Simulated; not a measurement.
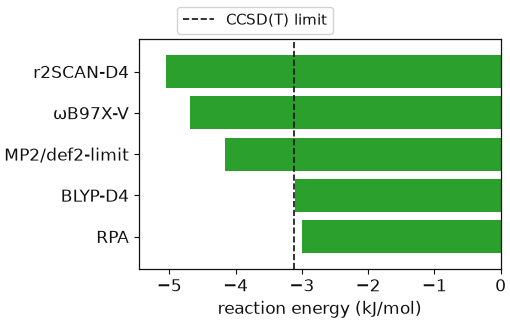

Electronic reaction energy of C₂H₈BN (BNCC) + CH₅N (CN) → C₃H₉N (CCNC) + BNH₄ (BN) (SMILES in brackets) at several levels (functionals in def2-TZVPP unless a basis is named), isolated molecules at PBE0-D4 triple-zeta geometries, minima by their frequencies, no zero-point or thermal terms. The line is frozen-core CCSD(T) at the basis limit (MP2 extrapolated from triple and quadruple zeta, plus CCSD(T) less MP2 in a smaller set). RPA holds a correlation term that converges slowly with the basis, so part of the distance to the limit is basis error.

### What range do the values span, the line included?

From −5.1 kJ/mol (r2SCAN-D4) to −3.0 kJ/mol (RPA).

### Give the values.

| level | kJ/mol | less CCSD(T) limit |
| --- | --- | --- |
| r2SCAN-D4 | −5.1 | −1.9 |
| ωB97X-V | −4.7 | −1.6 |
| MP2/def2-limit | −4.2 | −1.0 |
| BLYP-D4 | −3.1 | 0.0 |
| RPA | −3.0 | 0.1 |
| CCSD(T) limit | −3.1 | 0.0 |

Known limits of this run: one conformer of each flexible molecule.
